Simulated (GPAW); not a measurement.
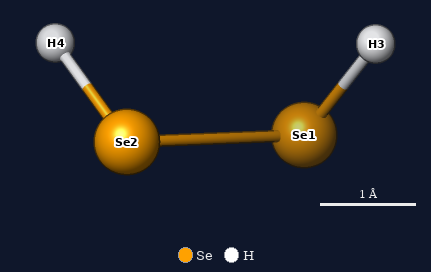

Fig. 1: The structure as given in the input (ball-and-stick view, seen on its broad side; atoms are numbered from 1 in the order of the input).

## Solvation calculation, with input and output: H2Se2

The run: solvation calculation of H2Se2. Method and program: BLYP/dz(dzp), scalar-relativistic datasets, continuum, electrostatics alone, water's cavity solvent toluene (GPAW 26.7.0).

The geometry comes from this level: GFN2-xTB.

## The input (run.py)
```python
import numpy as np
from ase import Atoms
from ase.units import Debye, kcal, mol
from gpaw import GPAW, setup_paths
from gpaw.atom.configurations import parameters
from gpaw.atom.generator import Generator
from gpaw.solvation import EffectivePotentialCavity, GradientSurface, LinearDielectric, Power12Potential, SolvationGPAW

# Atomic positions
atoms = Atoms(["Se", "Se", "H", "H"],
    positions=[[ -0.981300,  -0.330470,  -0.689270],
               [  1.180770,  -0.391040,   0.023760],
               [ -1.108110,   1.118040,  -0.790590],
               [  0.908650,  -0.396530,   1.456110]])
atoms.set_cell([13.0, 13.0, 13.0])
atoms.center()

# PAW datasets for this functional
for symbol in ["H", "Se"]:
    Generator(symbol, xcname="BLYP", scalarrel=True, nofiles=True, txt=None).run(**parameters[symbol])
setup_paths.insert(0, ".")

# DFT calculator
calc = GPAW(mode="lcao",
            legacy_gpaw=True,
            xc="BLYP",
            h=0.2,
            maxiter=100,
            basis="dz(dzp)",
            txt="molecule.txt")
atoms.calc = calc
e_gas = atoms.get_potential_energy()
mu_gas = np.linalg.norm(atoms.get_dipole_moment()) / Debye

# Dielectric constant of toluene; cavity of the water model, electrostatics alone
solvent = dict(cavity=EffectivePotentialCavity(effective_potential=Power12Potential(atomic_radii={"H": 1.09}, u0=0.18),
                                               temperature=298.15, surface_calculator=GradientSurface()),
               dielectric=LinearDielectric(epsinf=2.37),
               interactions=[])
calc = SolvationGPAW(mode="lcao",
                     h=0.2,
                     xc="BLYP",
                     basis="dz(dzp)",
                     maxiter=100,
                     txt="solvated.txt",
                     **solvent)
atoms.calc = calc
e_sol = atoms.get_potential_energy()
mu_sol = np.linalg.norm(atoms.get_dipole_moment()) / Debye
dg = (e_sol - e_gas) / (kcal / mol)
print(f"Electrostatic solvation energy = {dg:.2f} kcal/mol")
print(f'Dipole {mu_gas:.3f} D in gas, {mu_sol:.3f} D in solution')
```

Command:
```bash
OMP_NUM_THREADS=1 python run.py
```

## Output
```
Electrostatic solvation energy = -1.12 kcal/mol
Dipole 1.028 D in gas, 1.154 D in solution
```

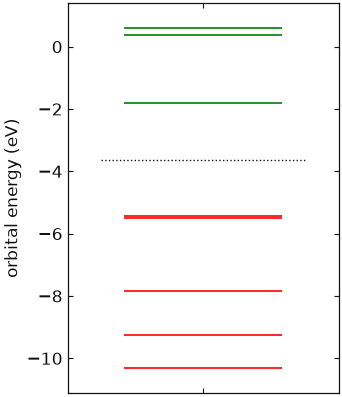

Fig. 2: Orbital energies near the frontier; the dotted line parts filled from empty levels, and levels within 0.02 eV of each other stand side by side. Highest filled −5.44 eV, lowest empty −1.81 eV, 3.63 eV apart.

## Results in brief

- outcome: converged
- energy relative to the program's reference atoms: −10.2558 eV
- basis functions: 20
- HOMO: −5.44 eV
- LUMO: −1.81 eV
- dipole moment: 1.15 D
- hardware: 1 thread of Arm Neoverse V1, 24 GiB of memory available, shared host
- wall time: 30 s
- peak memory: 0.79 GiB

## Remarks

Further notes kept with the run: datasets made with stock radii, not tested.
